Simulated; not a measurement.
Si$_{2}$H$_{5}$Cl$_{3}$: geometry relaxation

System: Si$_{2}$H$_{5}$Cl$_{3}$.
Method: RKS PBE0/def2-SVP.

The input holds or restrains some coordinates. It belongs to a series of runs on one base structure; here: pulled along the bonds that form and break, towards end A. Figures and captions count atoms from 1; the log counts them from 0 in places.

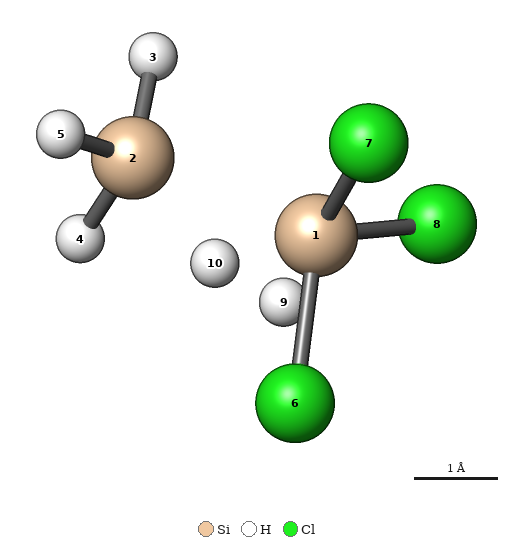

*The structure as given in the input (ball-and-stick view, seen at a tilt; atoms are numbered from 1 in the order of the input).*

**Key numbers**

```csv
quantity,value
outcome,converged under the restraints of the input
total energy,−53371.8524 eV
mean-field energy,−53371.8524 eV
"largest force (length of the vector) at the end, held atoms and coordinates included",1.710 eV/Å
hardware,"4 threads of Arm Neoverse V2, 24 GiB of memory available, shared host"
wall time,21 s (CPU time 79 s)
peak memory,0.3 GiB
```

**Input file**
```yaml
crystal:
  periodic: [false, false, false]
  atoms:
    - { symbol: Si, position_ang: [0.0, 0.0, 0.0] }
    - { symbol: Si, position_ang: [0.0, 0.0, 2.57] }
    - { symbol: H, position_ang: [-1.3148, -0.4067, 3.0574] }
    - { symbol: H, position_ang: [1.0096, -0.9353, 3.0574] }
    - { symbol: H, position_ang: [0.3052, 1.342, 3.0574] }
    - { symbol: Cl, position_ang: [2.0086, 0.0, -0.7093] }
    - { symbol: Cl, position_ang: [-1.0032, 1.7381, -0.7093] }
    - { symbol: Cl, position_ang: [-1.0032, -1.7381, -0.7093] }
    - { symbol: H, position_ang: [0.6549, -1.5365, 0.555] }
    - { symbol: H, position_ang: [0.5741, -1.3468, 1.5048] }
basis:
  gaussian: { orbitals: def2-SVP }
hamiltonian:
  xc: pbe0
relax:
  f_tol: 0.15
  max_steps: 25
  restrain:
    - { distance: [0, 8], at: 2.66, k: 30.0 }
    - { distance: [9, 1], at: 2.66, k: 30.0 }
    - { distance: [0, 1], at: 2.22, k: 30.0 }
    - { distance: [9, 8], at: 0.66, k: 30.0 }
```

Run as:
```bash
dft run input.yaml --threads 4 --pin off --max-ram 5120MiB --backend cpu --events-out ev --progress --plain --runs-dir out
```

**What the program printed**
```
The last accepted step is kept in [file] (removed where the run ends without a failure and the disk answers)
Engine: dft, aarch64-unknown-linux-gnu
Functional definition: PBE0
  parameter a = 0.25
  parameter kappa = 0.804
  parameter beta = 0.06672455060314922
  exchange = (1 - a)*pbe_x(kappa = kappa, mu = beta*pi^2/3) + a*exact_x
  correlation = pbe_c(beta = beta)
1142 factors; integrals over basis functions are off by at most 4.1e-4 eV
mean field evaluation 1: about -53368.3931 eV, gradient 1.6e1 eV
mean field evaluation 2: about -53368.1028 eV, gradient 2.0e1 eV
mean field evaluation 4: about -53369.1869 eV, gradient 4.8e-1 eV
mean field evaluation 8: about -53369.1883 eV, gradient 3.8e-2 eV
mean field evaluation 16: about -53369.1884 eV, gradient 4.6e-6 eV
mean field -53369.18835134 eV, -1961.2814969766 hartree, gradient 4.6e-6 eV, S^2 0.000000; 0 other end points of the search recorded, 0 dependent functions left out
the calculation of the forces begins
reference -53369.18837718 eV, -1961.2814979262 hartree; 42, 42 occupied and 73, 73 virtual orbitals, 1142 factors
relax step   1: F+E_penalty+E_count = -53369.18835134 eV  Δ(F+E_penalty+E_count) = +0.000e0 eV  max|allowed force component| = 4.058e0 eV/Å  E_restraint = 26.26911460 eV  max|allowed force component, restraints' pulls added| = 2.820e1 eV/Å  Δτ_max = 0.0000 Å  (25 SCF iters, accepted)
  distance Si 0 - H 8 = 1.7600 Å
  distance H 9 - Si 1 = 1.8106 Å
  distance Si 0 - Si 1 = 2.5700 Å
  distance H 9 - H 8 = 0.9719 Å
these checks for a lower state are left out or cut short: starts, cluster_reference, orbital_swaps, neighbouring_geometries, increment
1142 factors; integrals over basis functions are off by at most 3.9e-4 eV
mean field -53370.36323262 eV, -1961.3246730673 hartree, gradient 1.6e-5 eV, S^2 0.000000; 0 other end points of the search recorded, 0 dependent functions left out
[... from here on the field's lines of each further geometry are left out, up to the last ...]
relax step   2: F+E_penalty+E_count = -53370.36323262 eV  Δ(F+E_penalty+E_count) = -1.175e0 eV  max|allowed force component| = 1.822e0 eV/Å  E_restraint = 12.01861867 eV  max|allowed force component, restraints' pulls added| = 1.641e1 eV/Å  Δτ_max = 0.1948 Å  (26 SCF iters, accepted)
relax step   3: F+E_penalty+E_count = -53370.33663633 eV  Δ(F+E_penalty+E_count) = +2.660e-2 eV  max|allowed force component| = 3.657e0 eV/Å  E_restraint = 3.76348923 eV  max|allowed force component, restraints' pulls added| = 1.020e1 eV/Å  Δτ_max = 0.1945 Å  (26 SCF iters, accepted)
relax step   4: F+E_penalty+E_count = -53370.77910021 eV  Δ(F+E_penalty+E_count) = -4.425e-1 eV  max|allowed force component| = 3.406e0 eV/Å  E_restraint = 0.69995740 eV  max|allowed force component, restraints' pulls added| = 4.624e0 eV/Å  Δτ_max = 0.1949 Å  (26 SCF iters, accepted)
relax step   5: F+E_penalty+E_count = -53371.45277051 eV  Δ(F+E_penalty+E_count) = -6.737e-1 eV  max|allowed force component| = 2.351e0 eV/Å  E_restraint = 0.08169856 eV  max|allowed force component, restraints' pulls added| = 1.193e0 eV/Å  Δτ_max = 0.1942 Å  (26 SCF iters, accepted)
relax step   6: F+E_penalty+E_count = -53371.73895898 eV  Δ(F+E_penalty+E_count) = -2.862e-1 eV  max|allowed force component| = 1.911e0 eV/Å  E_restraint = 0.06556229 eV  max|allowed force component, restraints' pulls added| = 6.861e-1 eV/Å  Δτ_max = 0.2000 Å  (25 SCF iters, accepted)
relax step   7: F+E_penalty+E_count = -53371.82293192 eV  Δ(F+E_penalty+E_count) = -8.397e-2 eV  max|allowed force component| = 1.297e0 eV/Å  E_restraint = 0.09063632 eV  max|allowed force component, restraints' pulls added| = 4.754e-1 eV/Å  Δτ_max = 0.2000 Å  (25 SCF iters, accepted)
relax step   8: F+E_penalty+E_count = -53371.82134183 eV  Δ(F+E_penalty+E_count) = +1.590e-3 eV  max|allowed force component| = 1.548e0 eV/Å  E_restraint = 0.07522985 eV  max|allowed force component, restraints' pulls added| = 2.262e-1 eV/Å  Δτ_max = 0.1997 Å  (22 SCF iters, accepted)
relax step   9: F+E_penalty+E_count = -53371.84641357 eV  Δ(F+E_penalty+E_count) = -2.507e-2 eV  max|allowed force component| = 1.390e0 eV/Å  E_restraint = 0.07506832 eV  max|allowed force component, restraints' pulls added| = 9.516e-2 eV/Å  Δτ_max = 0.1659 Å  (25 SCF iters, accepted)
relax step  10: F+E_penalty+E_count = -53371.88557909 eV  Δ(F+E_penalty+E_count) = -3.917e-2 eV  max|allowed force component| = 1.504e0 eV/Å  E_restraint = 0.17246895 eV  max|allowed force component, restraints' pulls added| = 2.002e0 eV/Å  Δτ_max = 0.1951 Å  (25 SCF iters, rejected (line search))
the calculation of the forces begins
reference -53371.85236847 eV, -1961.3793978005 hartree; 42, 42 occupied and 73, 73 virtual orbitals, 1142 factors
relax step  11: F+E_penalty+E_count = -53371.85234286 eV  Δ(F+E_penalty+E_count) = -5.929e-3 eV  max|allowed force component| = 1.434e0 eV/Å  E_restraint = 0.07376206 eV  max|allowed force component, restraints' pulls added| = 1.276e-1 eV/Å  Δτ_max = 0.0942 Å  (22 SCF iters, accepted)
  distance Si 0 - H 8 = 2.6669 Å
  distance H 9 - Si 1 = 2.6668 Å
  distance Si 0 - Si 1 = 2.2575 Å
  distance H 9 - H 8 = 0.7185 Å
1142 factors; integrals over basis functions are off by at most 6.0e-4 eV
mean field evaluation 96: about -53371.8523 eV, gradient 2.0e-4 eV
```

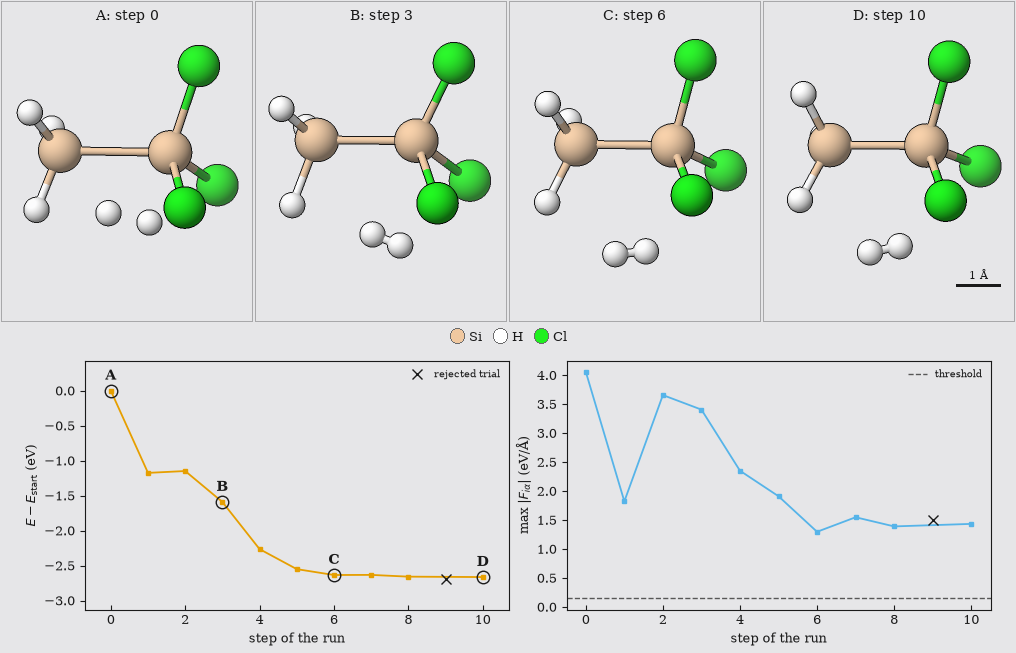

*Frames of the restrained relaxation (ball-and-stick view, seen at a tilt) above the curves, on which the letters mark them (the first geometry is step 0 here and step 1 in the log).*

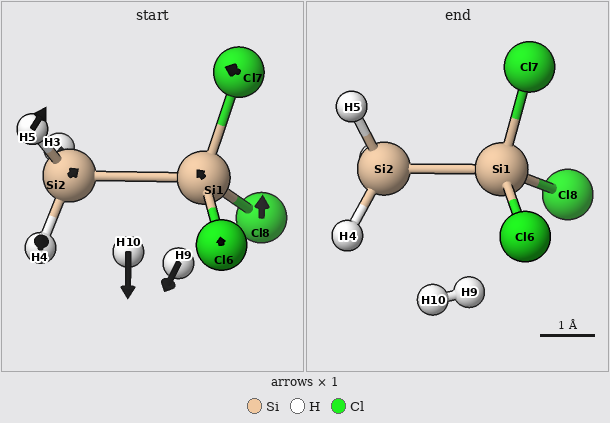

*Before (left) and after (right) the restrained relaxation, at one scale (ball-and-stick view, seen at a tilt). The black arrows give the displacements, at true length.*

The largest move after the best rigid fit is that of H10, 0.93 Å. By element the largest moves are H 0.93 Å, Cl 0.46 Å, Si 0.25 Å. Among the contacts that change: Si1–Si2 2.570 → 2.257 Å, H9–H10 0.972 → 0.718 Å, Si1–Cl6 2.130 → 2.060 Å, Si2–H3 1.460 → 1.501 Å. New bonds form: H9–H10 (0.97 → 0.72 Å). Among the angles that change: Si2–Si1–Cl8 109.5° → 114.5°, Cl7–Si1–Cl8 109.5° → 105.7°, Si2–Si1–Cl6 109.4° → 112.5°. The energy falls by 2.664 eV in 10 geometry steps. Largest force component: 4.1 eV/Å at the start, 1.4 eV/Å at the end. The line search rejected the trial step at point 9 (counted from 0) and went back. (Atoms are counted from 1 in the order of the input.)

```
mean field -53371.85234286 eV, -1961.3793968594 hartree, gradient 3.5e-5 eV, S^2 0.000000; 1 other end points of the search recorded, 0 dependent functions left out
the calculation of the forces begins
reference -53371.85236847 eV, -1961.3793978005 hartree; 42, 42 occupied and 73, 73 virtual orbitals, 1142 factors
Total energy: -53371.85236847 eV, -1961.3793978005 hartree
Atom 0 at    -0.034998     0.193841     0.124339 Å, force    -0.093670     0.285474    -1.243295 eV/Å
Atom 1 at    -0.021680     0.130291     2.380900 Å, force    -0.057314     0.075905     1.292753 eV/Å
Atom 2 at    -1.226730    -0.625786     2.860441 Å, force     0.127627     0.048045    -0.065317 eV/Å
Atom 3 at     1.227766    -0.489821     2.919189 Å, force    -0.076574     0.058722    -0.021511 eV/Å
Atom 4 at    -0.100798     1.547095     2.855481 Å, force    -0.014540    -0.042016    -0.014363 eV/Å
Atom 5 at     1.862004     0.145863    -0.676210 Å, force    -0.026412     0.003149     0.022872 eV/Å
Atom 6 at    -0.915791     1.970691    -0.446783 Å, force     0.012506     0.015232    -0.002548 eV/Å
Atom 7 at    -1.154767    -1.294957    -0.766411 Å, force     0.010638     0.000159     0.001455 eV/Å
Atom 8 at     0.621079    -2.271403     0.901706 Å, force    -0.814628    -0.457432    -1.403601 eV/Å
Atom 9 at     0.975114    -2.189114     1.521447 Å, force     0.932366     0.012761     1.433555 eV/Å
Dipole moment:     0.033115    -0.086266     0.350154 e Å
```

**Trajectory as extended XYZ (Å, eV, eV/Å), 11 frames, from step=1 to step=11**
```
10
Properties=species:S:1:pos:R:3:forces:R:3 step=1 energy=-53369.18835
Si    0.0000    0.0000    0.0000   -0.4708   1.2882   1.4667
Si    0.0000    0.0000    2.5700   -0.8227   2.0443  -1.5165
H    -1.3148   -0.4067    3.0574   -0.5674  -0.3035   0.1293
H     1.0096   -0.9353    3.0574    0.5560  -0.4393   0.1912
H     0.3052    1.3420    3.0574    0.1326   0.6178   0.4421
Cl    2.0086    0.0000   -0.7093   -1.0897   0.1822   0.2027
Cl   -1.0032    1.7381   -0.7093    0.4746  -0.8399  -0.0487
Cl   -1.0032   -1.7381   -0.7093   -0.2368   0.9617  -0.4432
H     0.6549   -1.5365    0.5550    0.8396  -1.6390   3.6345
H     0.5741   -1.3468    1.5048    1.1846  -1.8723  -4.0581
10
Properties=species:S:1:pos:R:3:forces:R:3 step=2 energy=-53370.36323
Si   -0.0502    0.1179    0.0444    0.6916  -1.3815   0.5898
Si   -0.0417    0.0989    2.5628    0.4891  -1.4517  -1.3941
H    -1.3212   -0.4072    3.0587   -0.6265  -0.0350   0.0598
H     1.0013   -0.9255    3.0522   -0.4325   0.6923  -0.2419
H     0.3081    1.3617    3.0665    0.2786   1.8225   0.7293
Cl    1.9909    0.0033   -0.7043   -1.5180   0.4103   0.4133
Cl   -1.0070    1.7450   -0.7145   -0.1037   0.2115  -0.2990
Cl   -1.0000   -1.7182   -0.7083    0.0095   1.6613  -0.0761
H     0.7183   -1.6835    0.6456    0.5553  -1.0974   0.3142
H     0.6327   -1.4758    1.3711    0.6566  -0.8325  -0.0952
10
Properties=species:S:1:pos:R:3:forces:R:3 step=3 energy=-53370.33664
Si   -0.0961    0.2284    0.1058    1.7198  -3.4883  -0.2863
Si   -0.0822    0.1858    2.5334    0.9157  -3.0679  -0.6201
H    -1.3310   -0.4024    3.0569   -0.4900   0.2431  -0.0680
H     0.9817   -0.8985    3.0425   -0.8740   1.2505  -0.5590
H     0.3125    1.4028    3.0793    0.3246   2.1301   0.7963
Cl    1.9570    0.0149   -0.6930   -1.7414   0.6570   0.6607
Cl   -1.0161    1.7620   -0.7230   -0.7103   1.2809  -0.6630
Cl   -0.9973   -1.6770   -0.7041    0.0460   2.0832   0.2899
H     0.7940   -1.8565    0.6700    0.7835  -1.6862  -3.2074
H     0.7086   -1.6428    1.3063    0.0262   0.5976   3.6567
10
Properties=species:S:1:pos:R:3:forces:R:3 step=4 energy=-53370.77910
Si   -0.1062    0.2558    0.1689    1.1417  -2.6947  -1.9708
Si   -0.1063    0.2290    2.4975    0.9837  -2.3795   0.7998
H    -1.3452   -0.3870    3.0489   -0.3346   0.3883  -0.1813
H     0.9470   -0.8472    3.0165   -0.7627   1.1145  -0.6374
H     0.3166    1.4599    3.0963    0.0271   1.2154   0.3289
Cl    1.9046    0.0428   -0.6673   -1.4906   0.6615   0.7501
Cl   -1.0342    1.7973   -0.7351   -0.2545   0.5493  -0.0916
Cl   -1.0037   -1.6059   -0.6911    0.0548   1.9503   0.5402
H     0.8732   -2.0338    0.6536    0.6627  -1.5225  -2.9437
H     0.7854   -1.7943    1.2858   -0.0278   0.7175   3.4057
10
Properties=species:S:1:pos:R:3:forces:R:3 step=5 energy=-53371.45277
Si   -0.1058    0.2308    0.1916    0.3923  -1.3633  -2.3512
Si   -0.0954    0.2156    2.4678    0.2365  -0.6879   1.3939
H    -1.3734   -0.3424    3.0126   -0.1335   0.3152  -0.1881
H     0.9202   -0.7834    2.9586   -0.0423   0.2523  -0.2329
H     0.2968    1.5045    3.0802   -0.1629   0.3393  -0.1008
Cl    1.8484    0.1006   -0.6199   -0.7701   0.3979   0.4856
Cl   -1.0347    1.8140   -0.7102   -0.0457   0.2162   0.2048
Cl   -1.0534   -1.5026   -0.6691    0.0974   1.1729   0.5051
H     0.9375   -2.1662    0.6456    0.2875  -0.9252  -1.9458
H     0.8910   -1.9542    1.3168    0.1408   0.2827   2.2294
10
Properties=species:S:1:pos:R:3:forces:R:3 step=6 energy=-53371.73896
Si   -0.1056    0.1997    0.1583    0.1932  -0.6313  -1.2516
Si   -0.0658    0.1482    2.4192    0.0106  -0.1052   1.1826
H    -1.4115   -0.2861    2.8901   -0.0990   0.0941   0.0181
H     0.9390   -0.7989    3.0037   -0.0673   0.1713  -0.1491
H     0.2588    1.5187    2.8844   -0.0466   0.1996   0.0779
Cl    1.8328    0.1501   -0.5824   -0.2533   0.2065  -0.0110
Cl   -1.0505    1.8750   -0.5365   -0.0603   0.1782  -0.0054
Cl   -1.1148   -1.4469   -0.6434    0.0228   0.4775   0.0412
H     0.9232   -2.1947    0.6962   -0.1749  -0.7050  -1.8132
H     1.0258   -2.0483    1.3845    0.4748   0.1143   1.9106
10
Properties=species:S:1:pos:R:3:forces:R:3 step=7 energy=-53371.82293
Si   -0.0679    0.1639    0.1223   -0.0551   0.1669  -1.1690
Si   -0.0637    0.1195    2.3791    0.0284   0.2166   1.2971
H    -1.4166   -0.2958    2.8586   -0.0130   0.0117  -0.0632
H     0.9611   -0.7812    2.9743   -0.0036   0.0709   0.0291
H     0.2274    1.5126    2.8362   -0.0655   0.0190  -0.0301
Cl    1.8280    0.2413   -0.6928   -0.1590  -0.0496   0.0684
Cl   -1.0478    1.8930   -0.4213   -0.0209   0.0781  -0.0101
Cl   -1.1385   -1.3804   -0.7401    0.1068   0.0421   0.0090
H     0.8200   -2.2486    0.8588   -0.5056  -0.5879  -1.2248
H     1.1292   -2.1077    1.4991    0.6875   0.0321   1.0936
10
Properties=species:S:1:pos:R:3:forces:R:3 step=8 energy=-53371.82134
Si   -0.0670    0.1470    0.1469   -0.0142   0.2932  -1.2193
Si   -0.0086    0.1495    2.4026   -0.2263   0.0876   1.1363
H    -1.3384   -0.3955    2.8174    0.0395   0.0067   0.1080
H     1.0929   -0.6397    3.0241   -0.0139   0.0136  -0.0611
H     0.1112    1.5754    2.8305   -0.0145  -0.0063  -0.0214
Cl    1.8316    0.2151   -0.6431    0.0465  -0.0245  -0.0665
Cl   -1.0248    1.8948   -0.3935   -0.0337   0.0053   0.0005
Cl   -1.1168   -1.3752   -0.7782    0.0371   0.0862   0.0821
H     0.7736   -2.3026    0.7975   -0.4329  -0.5969  -1.5065
H     0.9775   -2.1521    1.4699    0.6124   0.1351   1.5480
10
Properties=species:S:1:pos:R:3:forces:R:3 step=9 energy=-53371.84641
Si   -0.0381    0.1730    0.1353   -0.0943   0.3317  -1.2134
Si   -0.0209    0.1306    2.3914   -0.0756   0.1598   1.1709
H    -1.2741   -0.5453    2.8483    0.0646  -0.0307   0.0125
H     1.1887   -0.5300    2.9607   -0.0384  -0.0054  -0.0064
H    -0.0403    1.5569    2.8336   -0.0107   0.0052   0.0116
Cl    1.8551    0.1654   -0.6704    0.0122  -0.0103  -0.0014
Cl   -0.9459    1.9447   -0.4142    0.0020   0.0121  -0.0125
Cl   -1.1438   -1.3178   -0.7665    0.0011  -0.0151  -0.0012
H     0.6528   -2.2989    0.8698   -0.7638  -0.5622  -1.3501
H     0.9978   -2.1618    1.4860    0.9028   0.1148   1.3900
10
Properties=species:S:1:pos:R:3:forces:R:3 step=10 energy=-53371.88558 accepted=F
Si   -0.0145    0.2013    0.1192   -0.1664   0.4103  -1.2551
Si   -0.0188    0.1178    2.3738   -0.0433   0.1510   1.5039
H    -1.1870   -0.7198    2.8556    0.3590   0.1745  -0.1414
H     1.2971   -0.4131    2.8896   -0.3240   0.1185  -0.0530
H    -0.1985    1.5412    2.8536    0.0384  -0.3139  -0.0795
Cl    1.8748    0.1264   -0.6916    0.0040  -0.0089   0.0316
Cl   -0.8704    1.9979   -0.4436    0.0554  -0.0319   0.0087
Cl   -1.1673   -1.2559   -0.7732   -0.0216  -0.0853  -0.0364
H     0.4942   -2.2916    0.9791   -0.0657  -0.2619  -0.0535
H     1.0217   -2.1874    1.5117    0.1642  -0.1524   0.0747
10
Properties=species:S:1:pos:R:3:forces:R:3 step=11 energy=-53371.85234
Si   -0.0350    0.1938    0.1243   -0.0937   0.2855  -1.2433
Si   -0.0217    0.1303    2.3809   -0.0573   0.0759   1.2928
H    -1.2267   -0.6258    2.8604    0.1276   0.0480  -0.0653
H     1.2278   -0.4898    2.9192   -0.0766   0.0587  -0.0215
H    -0.1008    1.5471    2.8555   -0.0145  -0.0420  -0.0144
Cl    1.8620    0.1459   -0.6762   -0.0264   0.0031   0.0229
Cl   -0.9158    1.9707   -0.4468    0.0125   0.0152  -0.0025
Cl   -1.1548   -1.2950   -0.7664    0.0106   0.0002   0.0015
H     0.6211   -2.2714    0.9017   -0.8146  -0.4574  -1.4036
H     0.9751   -2.1891    1.5214    0.9324   0.0128   1.4336
```
